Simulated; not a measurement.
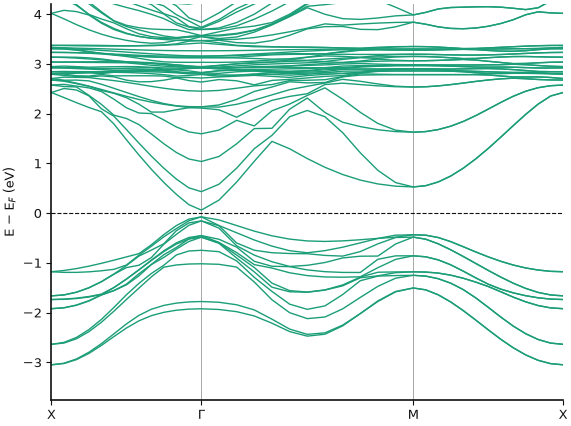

Band structure. Energies are counted from the Fermi level.

The input:

```
crystal:
  lattice:
    - [4.2931675104, 0.0, 0.0]
    - [0.0, 4.2931675104, 0.0]
    - [0.0, 0.0, 24.1071835782]
  atoms:
    - { symbol: La, position: [0.0, 0.0, 0.3145558019] }
    - { symbol: P, position: [0.5, 0.5, 0.313377619] }
    - { symbol: La, position: [0.5, 0.5, 0.4369191839] }
    - { symbol: P, position: [0.0, 0.0, 0.4365368955] }
    - { symbol: La, position: [0.0, 0.0, 0.5630809215] }
    - { symbol: P, position: [0.5, 0.5, 0.5634629903] }
    - { symbol: La, position: [0.5, 0.5, 0.6854431504] }
    - { symbol: P, position: [0.0, 0.0, 0.6866234374] }
basis:
  ecutwfc: 500
kpoints:
  mp_grid: { grid: [8, 8, 1] }
  band_path:
    path: [[0.5, 0, 0], [0, 0, 0], [0.5, 0.5, 0], [0.5, 0, 0]]
    npoints: 12
hamiltonian:
  xc: r2scan
scf:
  occupations: { method: gaussian, width: 0.05 }
  n_extra_bands: 42
output:
  forces: true
  eigenvalues: true
  hubbard: { sites: [{ species: La, l: f }] }
  populations: true
  fatbands: true
  write_density: true
  write_potential: true
  elf: true
  volumetric_format: npy
efield:
  axis: 3
  dipole_correction: true
  ramp_width: 0.04
```

Command:
```bash
dft run input.yaml --threads 2 --pin off --max-ram 5632MiB --backend cpu --events-out ev --progress --plain --runs-dir out
```

### What does the band structure say about the gap?

The material is gapped. The gap along this path is 0.14 eV and direct: both edges lie at Γ.

### What are the direct gaps at X, Γ and M?

The direct gaps are 3.60 eV at X, 0.14 eV at Γ and 0.96 eV at M.

### How much do the top valence band and the lowest conduction band disperse along the path?

The top valence band spans 1.1 eV and the lowest conduction band 2.4 eV.

### How many bands meet at the valence-band top?

Two bands meet at the valence-band top at Γ: it is doubly degenerate (spin aside). The next level lies only 0.08 eV lower.

Run time: the r2SCAN single point behind this (8 atoms in its input) took 2.7 min (wall time) on 2 threads of Arm Neoverse V2, with a peak memory of 1.9 GiB. The host was shared, and the program was a development build.
